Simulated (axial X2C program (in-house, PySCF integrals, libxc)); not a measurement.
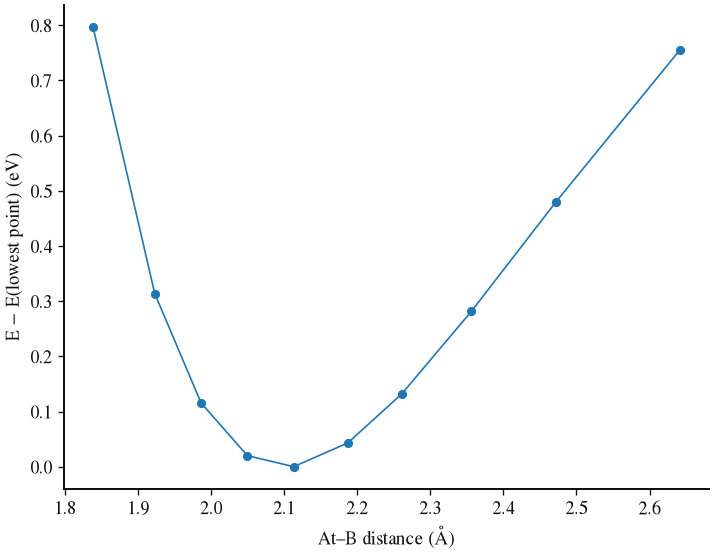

**Figure 1.** Energy at 10 bond lengths, for one set of occupations held fixed; the line joins the points. A polynomial of degree 6 through 9 points gives rₑ = 2.101 Å, ωₑ = 606.4 cm⁻¹, ωₑxₑ = 6.8 cm⁻¹ and Bₑ = 0.3649 cm⁻¹. The minimum lies 2.65 eV below At + B⁺, each computed as one determinant at the same level.

**Relativistic diatomic calculation for AtB⁺**

- system: AtB⁺, single determinant with Ω = 1/2.
- method: PBE0, two-component X2C with atomic mean-field Coulomb and Gaunt terms, At dyall-cv3z, B dyall-v3z (cores contracted) (axial X2C program (in-house, PySCF integrals, libxc))

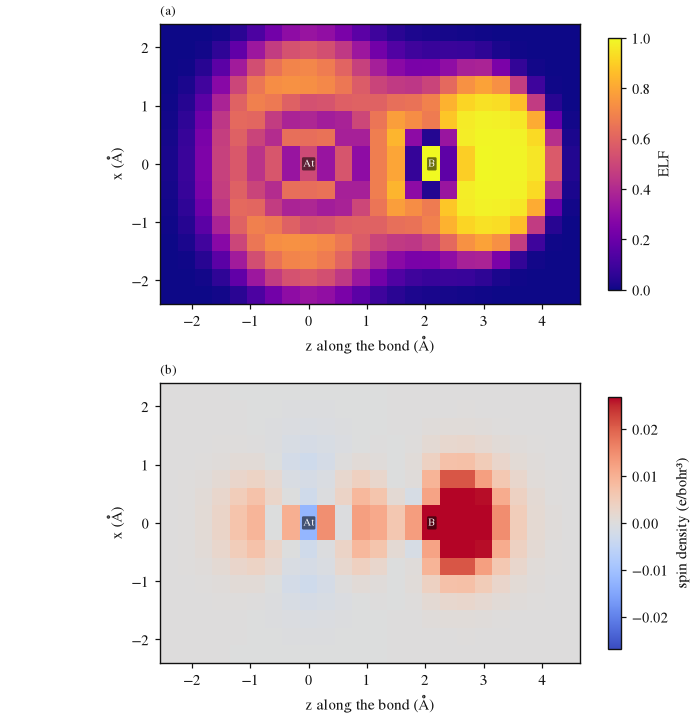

**Figure 2.** (a) electron localisation function; (b) spin density, in a plane that holds the axis, at 2.11 Å, on points 0.3 Å apart (one half computed, the other mirrored); the structure near the nuclei is finer than these points.

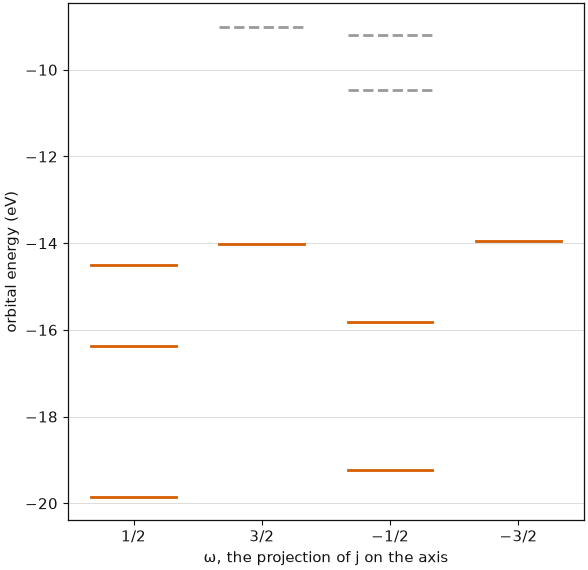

**Figure 3.** Orbital energies near the frontier at 2.11 Å, filled (solid) and empty (dashed). The highest filled spinor (−3/2; 75 % At p, 20 % B p) lies at −13.96 eV, the lowest empty one (−1/2; 38 % B p, 34 % B s) at −10.47 eV.

These pictures come from the run below.

## Input file
```
{"zs": [85, 5], "q": 1, "bas": ["dyall-cv3z", "dyall-v3z"], "levels": ["PBE0", "HF", "B97-3"], "cc": true, "r0": 2.32, "thr": -1.0, "nmax": 90, "npts": 10, "nst": 2, "ntry": 6}
```

The line is the task of a batch: nuclear charges, charge, bases, the levels to run, a first guess of the distance and further settings. This report covers PBE0 with spin-orbit coupling. The log is that of the reference distance 2.113 Å, started from orbitals converged before.

Launched within a batch (the task file carries these settings):
```bash
python <driver script> task.json out
```

## Output
```
two-component X2C + atomic mean field  PBE0
basis functions 190  fitting functions 1084  grid points 5077
iter        total energy     max residual
   1     -22909.124150634     3.44e-05
   2     -22909.124150634     3.15e-06
converged
one-electron -31426.79320903  Coulomb 8859.01398108  exact exchange -104.58986633  xc functional -320.22011409  nuclear repulsion 106.43649533  atomic mean-field constant -22.97143760
```

## The points of the curve

| R (Å) | E (hartree) | dipole (D; origin at the first atom, positive when the second is positive) | highest filled (eV) | lowest empty (eV) |
| --- | --- | --- | --- | --- |
| 1.838 | −22909.094863 | 1.90 | −14.56 | −9.75 |
| 1.923 | −22909.112616 | 2.27 | −14.49 | −9.97 |
| 1.986 | −22909.119904 | 2.55 | −14.30 | −10.14 |
| 2.050 | −22909.123414 | 2.82 | −14.12 | −10.31 |
| 2.113 | −22909.124151 | 3.10 | −13.96 | −10.47 |
| 2.187 | −22909.122570 | 3.40 | −13.78 | −10.64 |
| 2.261 | −22909.119304 | 3.71 | −13.62 | −10.79 |
| 2.356 | −22909.113814 | 4.09 | −13.43 | −10.94 |
| 2.472 | −22909.106499 | 4.58 | −13.20 | −11.05 |
| 2.641 | −22909.096416 | 5.33 | −12.90 | −11.07 |

## Key numbers

- outcome: converged
- bond length rₑ: 2.101 Å
- ωₑ: 606.4 cm⁻¹
- energy at the minimum: −22909.12419 hartree
- depth below the fragments: 2.65 eV
- hardware: 1 thread of INTEL XEON PLATINUM @ 2.30GHz (Emerald Rapids), 24 GiB of memory available, shared host
- wall time: 13 s
- peak memory: 0.61 GiB
